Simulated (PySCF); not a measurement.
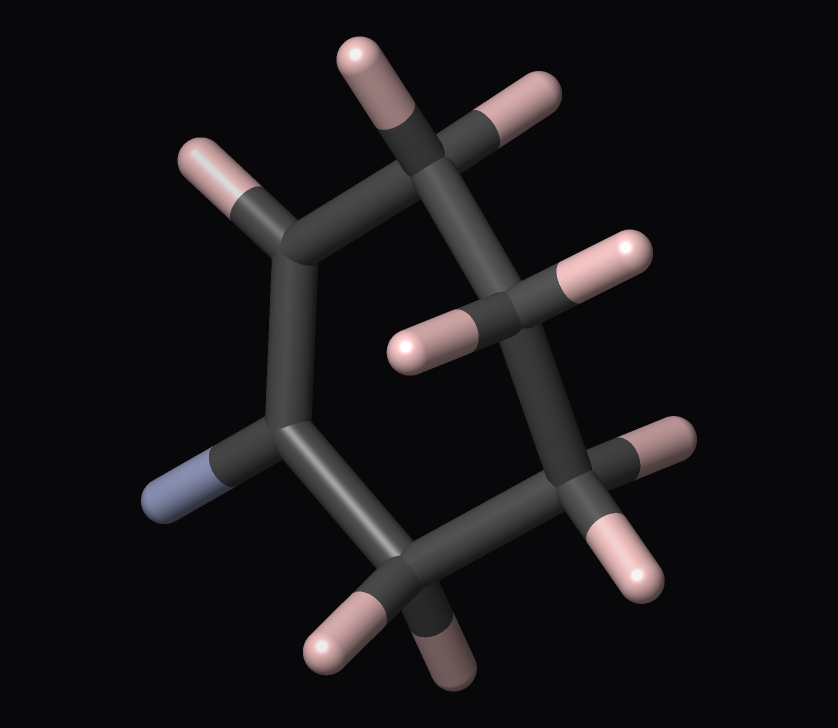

A stick model of a molecule. Colours: fluorine light blue, carbon dark grey, hydrogen pink.

The geometry was computed by an optimisation with PBE0-D3(BJ)/def2-SVP. No frequency run is at hand to confirm it as a minimum.

> Which formula does it have?

C₆H₉F, 16 atoms: 6 carbon, 9 hydrogen and 1 fluorine.

> Which point group does it belong to?

C1.

> Name functional groups in it.

Among them: alkene, C–F bond.

> How many bonds of each kind are drawn?

9 C–H, 6 C–C, 1 C–F.

The parts below concern this one geometry. Atoms keep their numbers from picture to picture.

Geometry

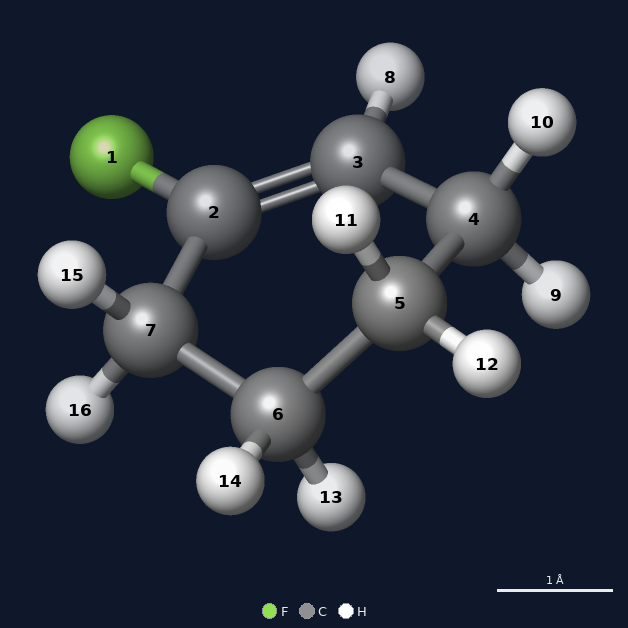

The atoms are numbered. No frequency run is at hand to confirm it as a minimum.

Give the bond lengths.

| bond | length (Å) | order |
| --- | --- | --- |
| F1–C2 | 1.340 | single |
| C2–C3 | 1.333 | double |
| C2–C7 | 1.491 | single |
| C3–C4 | 1.501 | single |
| C3–H8 | 1.093 | single |
| C4–C5 | 1.526 | single |
| C4–H9 | 1.107 | single |
| C4–H10 | 1.103 | single |
| C5–C6 | 1.524 | single |
| C5–H11 | 1.104 | single |
| C5–H12 | 1.101 | single |
| C6–C7 | 1.526 | single |
| C6–H13 | 1.104 | single |
| C6–H14 | 1.101 | single |
| C7–H15 | 1.106 | single |
| C7–H16 | 1.103 | single |

Ring current

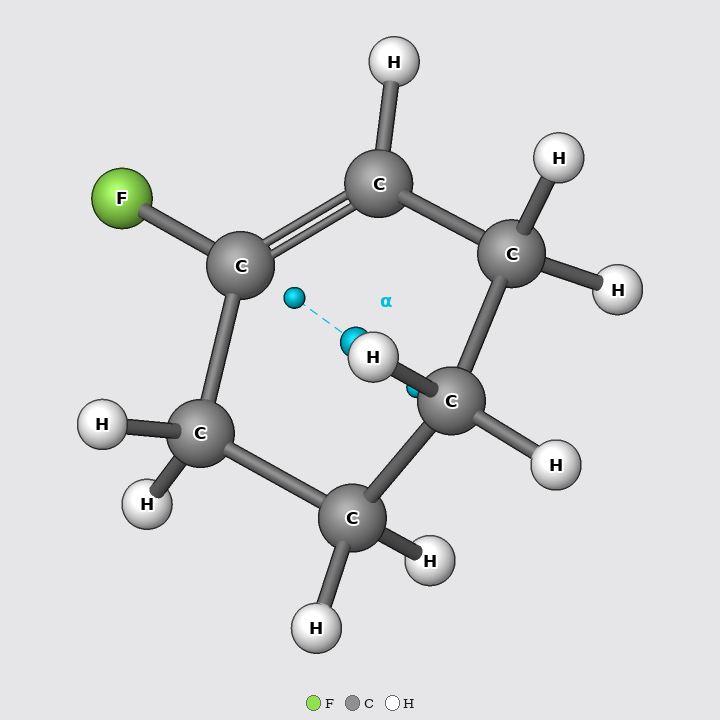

The small points mark where nucleus-independent chemical shifts (NICS) were computed: at the centre of each lettered ring and 1 Å above and below it. No frequency run is at hand to confirm it as a minimum. Level of theory: GIAO KT2/pcSseg-1 NMR shielding, non-relativistic, gas phase (PySCF 2.14.0).

Give NICS(0), NICS(1) and the out-of-plane component NICS(1)zz for each ring (means of the two sides).

| ring | members | NICS(0) | NICS(1) | NICS(1)zz |
| --- | --- | --- | --- | --- |
| α | C6 | −2.5 | −2.3 | 1.7 |

Values in ppm.

> What do the values say about the ring currents?

Ring α: weak, as in a non-aromatic ring. NICS is one index among several.

Polarisability

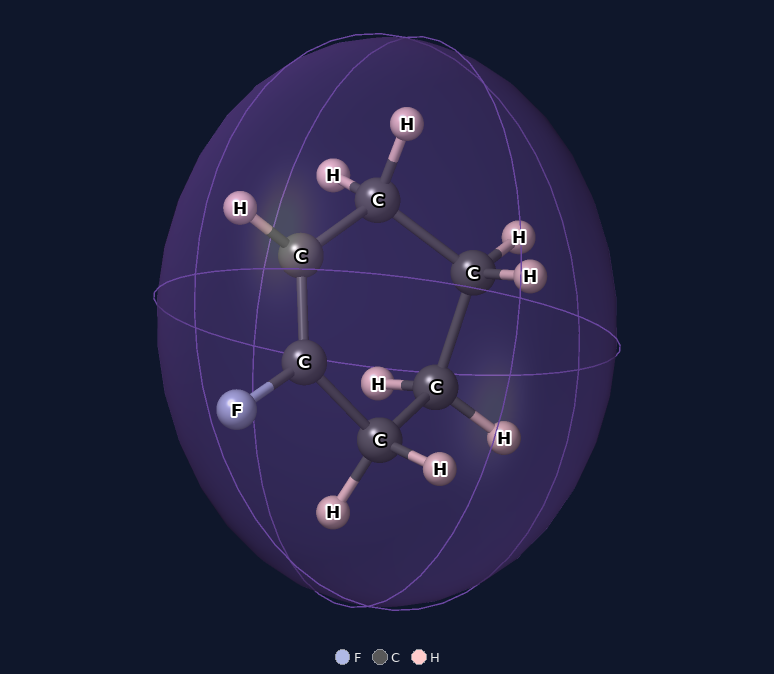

The ellipsoid shows the static dipole polarisability: its half-axes are proportional to the principal values. No frequency run is at hand to confirm it as a minimum. Computed with PBE0/def2-SVPD (PySCF 2.14.0).

> How large and how anisotropic is the polarisability?

Principal values 56.3, 70.9, 81.1 bohr³; mean 69.4 bohr³ (10.29 Å³); anisotropy 21.6 bohr³, so the longest axis is 1.44 times the shortest.

Excitation

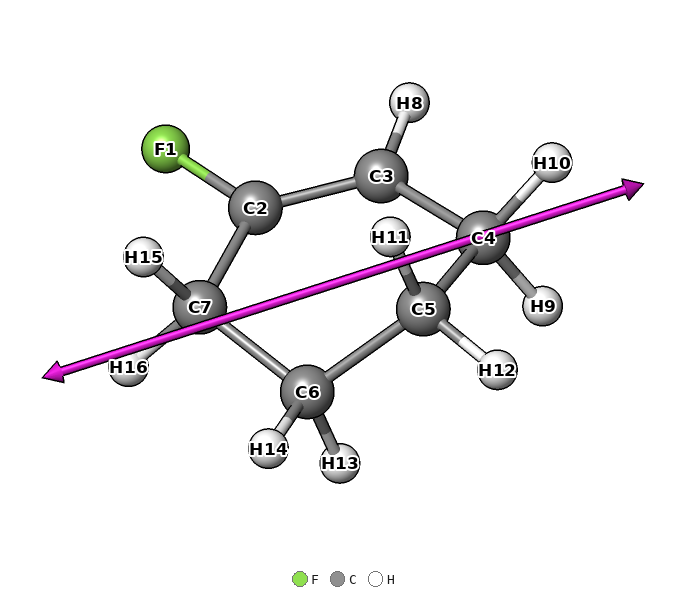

The double arrow shows the direction of the transition dipole to excited singlet state 2 (its length means nothing). No frequency run is at hand to confirm it as a minimum. Level of theory: TDDFT PBE0/def2-SVPD, vertical, gas phase, core orbitals frozen in the response (PySCF 2.14.0).

> How is the transition polarised?

Nearly parallel to the C2–C3 bond.

> Give its energy, strength and character.

6.95 eV (178 nm), oscillator strength 0.15, of mixed character, with the largest part HOMO → LUMO+1 (weight 0.48); transition dipole 2.39 D.

Wall-clock times with 16 atoms in the input: KT2/pcSseg-1 NMR shielding, 49 s; PBE0-D3(BJ)/def2-SVP geometry optimisation, 53 s; TDDFT PBE0/def2-SVPD, 1.9 min. They ran on one thread (processor not recorded). This isn't a like-for-like benchmark.
